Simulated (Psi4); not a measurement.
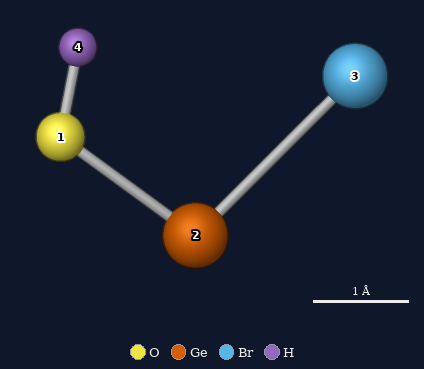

Fig. 1: The input geometry (ball-and-stick view, seen on its broad side; atoms are numbered from 1 in the order of the input). Sticks mark near contacts. Bond lengths as drawn: Br–Ge 2.38 Å, Ge–O 1.77 Å and H–O 0.96 Å.

# Single-point calculation, with input and output: GeHBrO

- system: GeHBrO, SMILES [OH][Ge][Br]
- method: B3LYP/def2-TZVPP, RKS (Psi4 1.11)

The geometry comes from this level: PBE0-D4/def2-TZVP.

## Output
```
Psi4 1.11 release

   => Loading Basis Set <=

    Name: DEF2-TZVPP
    Role: ORBITAL
    Keyword: BASIS

         ---------------------------------------------------------
                                   SCF
                              RKS Reference
                        1 Threads,   1525 MiB Core
         ---------------------------------------------------------

  ==> Geometry <==

    Molecular point group: c1
    Full point group: C1

    Geometry (in Angstrom), charge = 0, multiplicity = 1:

       Center              X                  Y                   Z               Mass
    ------------   -----------------  -----------------  -----------------  -----------------
         O           -1.292172567434     1.182221675751    -1.111559036126    15.994914619570
         GE          -1.081572567434    -0.015678324249     0.176140963874    73.921177761000
         BR           1.281127432566    -0.243678324249     0.080040963874    78.918337600000
         H           -0.481372567434     1.468621675751    -1.545859036126     1.007825032230

  Running in c1 symmetry.

  Rotational constants: A =      0.40659  B =      0.06593  C =      0.05673 [cm^-1]
  Rotational constants: A =  12189.12830  B =   1976.58446  C =   1700.78570 [MHz]
  Nuclear repulsion =  390.526856382917515

  Charge       = 0
  Multiplicity = 1
  Electrons    = 76
  Nalpha       = 38
  Nbeta        = 38

  ==> Algorithm <==

  SCF Algorithm Type is DF.
  DIIS enabled.
  MOM disabled.
  Fractional occupation disabled.
  Guess Type is GWH.
  Energy threshold   = 1.00e-06
  Density threshold  = 1.00e-06
  Integral threshold = 1.00e-12

  ==> Primary Basis <==

  Basis Set: DEF2-TZVPP
    Blend: DEF2-TZVPP
    Number of shells: 49
    Number of basis functions: 141
    Number of Cartesian functions: 161
    Spherical Harmonics?: true
    Max angular momentum: 3

  ==> DFT Potential <==

   => LibXC <=

    Version 7.1.2

   => Composite Functional: B3LYP <=

    B3LYP Hyb-GGA Exchange-Correlation Functional

    Deriv               =              1
    GGA                 =           TRUE
    Meta                =          FALSE

    Exchange Hybrid     =           TRUE
    MP2 Hybrid          =          FALSE

   => Exchange Functionals <=

    0.0800   Slater exchange
    0.7200         Becke 88

   => Exact (HF) Exchange <=

    0.2000               HF

   => Correlation Functionals <=

    0.1900   Vosko, Wilk & Nusair (VWN5_RPA)
    0.8100   Lee, Yang & Parr

   => LibXC Density Thresholds  <==

    XC_HYB_GGA_XC_B3LYP:  1.00E-15

   => Molecular Quadrature <=

    Radial Scheme          =       TREUTLER
    Pruning Scheme         =           NONE
    Nuclear Scheme         =       TREUTLER

    Blocking Scheme        =         OCTREE
    BS radius alpha        =              1
    Pruning alpha          =              1
    Radial Points          =             75
    Spherical Points       =            302
    Total Points           =          85204
    Total Blocks           =            700
    Max Points             =            255
    Max Functions          =            137
    Weights Tolerance      =       1.00E-15

   => Loading Basis Set <=

    Name: (DEF2-TZVPP AUX)
    Role: JKFIT
    Keyword: DF_BASIS_SCF

  ==> Integral Setup <==

  DFHelper Memory: AOs need 0.097 GiB; user supplied 0.859 GiB.
  SCF_SUBTYPE=INCORE selected. In-core MEM_DF algorithm will be used.
  Using in-core AOs.

  ==> MemDFJK: Density-Fitted J/K Matrices <==

    J tasked:                   Yes
    K tasked:                   Yes
    wK tasked:                   No
    Memory [MiB]:               879
    Algorithm:                 Core
    Schwarz Cutoff:           1E-12
    Mask sparsity (%):       3.8026
    Fitting Condition:        1E-10

   => Auxiliary Basis Set <=

  Basis Set: (DEF2-TZVPP AUX)
    Blend: DEF2-UNIVERSAL-JKFIT
    Number of shells: 151
    Number of basis functions: 627
    Number of Cartesian functions: 855
    Spherical Harmonics?: true
    Max angular momentum: 5

  Cached 100.0% of DFT collocation blocks in 0.259 [GiB].

  Minimum eigenvalue in the overlap matrix is 2.3538649670E-03.
  Reciprocal condition number of the overlap matrix is 4.3569420486E-04.
    Using symmetric orthogonalization.

  ==> Pre-Iterations <==

  SCF Guess: Generalized Wolfsberg-Helmholtz applied to core Hamiltonian.

   -------------------------------------------------------
    Irrep   Nso     Nmo     Nalpha   Nbeta   Ndocc  Nsocc
   -------------------------------------------------------
     A        141     141      38      38      38       0
   -------------------------------------------------------
    Total     141     141      38      38      38       0
   -------------------------------------------------------

  ==> Iterations <==

                           Total Energy        Delta E     RMS |[F,P]|

   @DF-RKS iter   1: -4658.53927808918888   -4.65854e+03   3.38572e-01 ADIIS
   @DF-RKS iter   2: -4690.11857428204348   -3.15793e+01   6.08763e-02 ADIIS/DIIS
   @DF-RKS iter   3: -4666.34196957957829    2.37766e+01   7.71403e-02 ADIIS/DIIS
   @DF-RKS iter   4: -4708.45748106296924   -4.21155e+01   4.27250e-02 ADIIS/DIIS
   @DF-RKS iter   5: -4722.48891485746117   -1.40314e+01   2.24683e-02 ADIIS/DIIS
   @DF-RKS iter   6: -4725.09604622715324   -2.60713e+00   1.47398e-02 ADIIS/DIIS
   @DF-RKS iter   7: -4726.14936770888380   -1.05332e+00   9.99095e-03 ADIIS/DIIS
   @DF-RKS iter   8: -4727.08759062180616   -9.38223e-01   2.69083e-03 ADIIS/DIIS
   @DF-RKS iter   9: -4727.15764655304793   -7.00559e-02   1.24629e-03 ADIIS/DIIS
   @DF-RKS iter  10: -4727.17349468940392   -1.58481e-02   2.40110e-04 ADIIS/DIIS
   @DF-RKS iter  11: -4727.17388149644739   -3.86807e-04   6.95375e-05 DIIS
   @DF-RKS iter  12: -4727.17392890627252   -4.74098e-05   1.37778e-05 DIIS
   @DF-RKS iter  13: -4727.17393084089781   -1.93463e-06   2.22132e-06 DIIS
   @DF-RKS iter  14: -4727.17393089022698   -4.93292e-08   6.60266e-07 DIIS
  Energy and wave function converged.

  ==> Post-Iterations <==

   Electrons on quadrature grid:
      Ntotal   =   75.9999822594 ; deviation = -1.774e-05

    Orbital Energies [Eh]
    ---------------------

    Doubly Occupied:

       1A   -482.845641     2A   -398.785253     3A    -62.494137
       4A    -56.308797     5A    -56.307654     6A    -56.307168
       7A    -49.823940     8A    -44.346217     9A    -44.344895
      10A    -44.343202    11A    -19.149887    12A     -8.685117
      13A     -6.510280    14A     -6.506496    15A     -6.505023
      16A     -6.257900    17A     -4.432585    18A     -4.428836
      19A     -4.423964    20A     -2.625793    21A     -2.624822
      22A     -2.623699    23A     -2.620635    24A     -2.620542
      25A     -1.255783    26A     -1.253450    27A     -1.251922
      28A     -1.249609    29A     -1.246316    30A     -1.006633
      31A     -0.765571    32A     -0.559893    33A     -0.454244
      34A     -0.363000    35A     -0.362010    36A     -0.304657
      37A     -0.303762    38A     -0.283124

    Virtual:

      39A     -0.098614    40A     -0.021592    41A      0.009437
      42A      0.061405    43A      0.167224    44A      0.179084
      45A      0.179487    46A      0.207748    47A      0.214119
      48A      0.244801    49A      0.247431    50A      0.255032
      51A      0.288768    52A      0.309686    53A      0.309770
      54A      0.337786    55A      0.345460    56A      0.372875
      57A      0.412631    58A      0.452321    59A      0.481779
      60A      0.498779    61A      0.519343    62A      0.530188
      63A      0.599857    64A      0.724348    65A      0.762648
      66A      0.818862    67A      0.846935    68A      0.853833
      69A      0.861933    70A      0.902110    71A      0.951080
      72A      1.005500    73A      1.029643    74A      1.069166
      75A      1.080350    76A      1.114711    77A      1.135137
      78A      1.215028    79A      1.258369    80A      1.305764
      81A      1.347439    82A      1.363974    83A      1.392701
      84A      1.434653    85A      1.512907    86A      1.527528
      87A      1.531854    88A      1.549708    89A      1.558682
      90A      1.597278    91A      1.614870    92A      1.657010
      93A      1.766579    94A      1.775830    95A      1.789496
      96A      1.853258    97A      1.911985    98A      1.922155
      99A      1.988565   100A      2.082883   101A      2.392513
     102A      2.514941   103A      2.570106   104A      2.623436
     105A      2.651420   106A      2.703309   107A      2.714947
     108A      2.843420   109A      3.147474   110A      3.236086
     111A      3.304742   112A      3.348959   113A      3.576256
     114A      3.687179   115A      3.726480   116A      3.886045
     117A      3.968636   118A      4.003328   119A      4.005393
     120A      4.060784   121A      4.086823   122A      4.096471
     123A      4.138604   124A      4.213096   125A      4.563971
     126A      4.839843   127A      5.137477   128A      5.170420
     129A      5.335036   130A      5.413045   131A      5.597088
     132A      6.357327   133A      6.467093   134A      6.472379
     135A      6.609106   136A      6.610743   137A      6.881919
     138A      7.126094   139A      7.307977   140A      7.454221
     141A     43.591965

    Final Occupation by Irrep:
              A
    DOCC [    38 ]
    NA   [    38 ]
    NB   [    38 ]

  @DF-RKS Final Energy: -4727.17393089022698

   => Energetics <=

    Nuclear Repulsion Energy =            390.5268563829175150
    One-Electron Energy =               -7360.8227692066720920
    Two-Electron Energy =                2387.4470053237591856
    DFT Exchange-Correlation Energy =    -144.3250233902313084
    Empirical Dispersion Energy =           0.0000000000000000
    VV10 Nonlocal Energy =                  0.0000000000000000
    Total Energy =                      -4727.1739308902269840

Computation Completed

Properties will be evaluated at   0.000000,   0.000000,   0.000000 [a0]

Properties computed using the SCF density matrix

 Multipole Moments:

 ------------------------------------------------------------------------------------
     Multipole            Electronic (a.u.)      Nuclear  (a.u.)        Total (a.u.)
 ------------------------------------------------------------------------------------

 L = 1.  Multiply by 2.5417464519 to convert [e a0] to [Debye]
 Dipole X            :          0.7560792           -1.1142111           -0.3581319
 Dipole Y            :         -3.5698945            3.5828213            0.0129268
 Dipole Z            :          3.8186113           -3.7801831            0.0384282
 Magnitude           :                                                    0.3604196

 ------------------------------------------------------------------------------------

	total time  =          7 seconds =       0.12 minutes
```

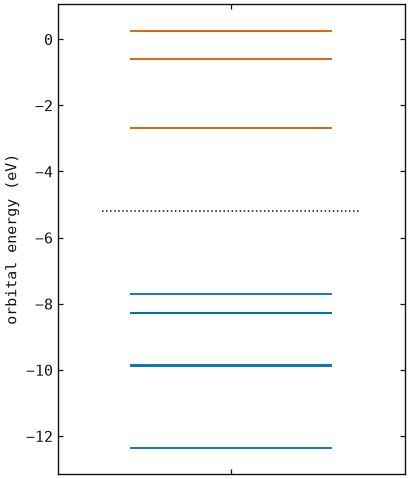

Fig. 2: Orbital energies near the frontier; the dotted line parts filled from empty levels, and levels within 0.02 eV of each other stand side by side. Highest filled −7.70 eV, lowest empty −2.68 eV, 5.02 eV apart.

This output came from the following input.

## Input (calc.py)
```python
import psi4

psi4.set_memory(1600000000)
psi4.set_num_threads(1)
psi4.set_output_file('psi4.out', False)

geom = psi4.geometry("""
0 1
O     -0.884800     0.569300    -0.516300
Ge    -0.674200    -0.628600     0.771400
Br     1.688500    -0.856600     0.675300
H     -0.074000     0.855700    -0.950600
units angstrom
symmetry c1
""")

psi4.set_options(dict(basis='def2-TZVPP', scf_type='df', guess='gwh'))

e, wfn = psi4.energy("B3LYP", molecule=geom, return_wfn=True)
print(f'total energy {e:.8f} hartree = {e * 27.211386:.5f} eV')
```

Run as:
```bash
python calc.py
```

## Key numbers

```tsv
quantity	value
outcome	converged
total energy	−4727.173931 hartree
basis functions	141
HOMO	−7.70 eV
LUMO	−2.68 eV
dipole moment	0.92 D
hardware	1 thread of AMD EPYC (Zen 3), 24 GiB of memory available, shared host
wall time	9 s
peak memory	0.58 GiB
```
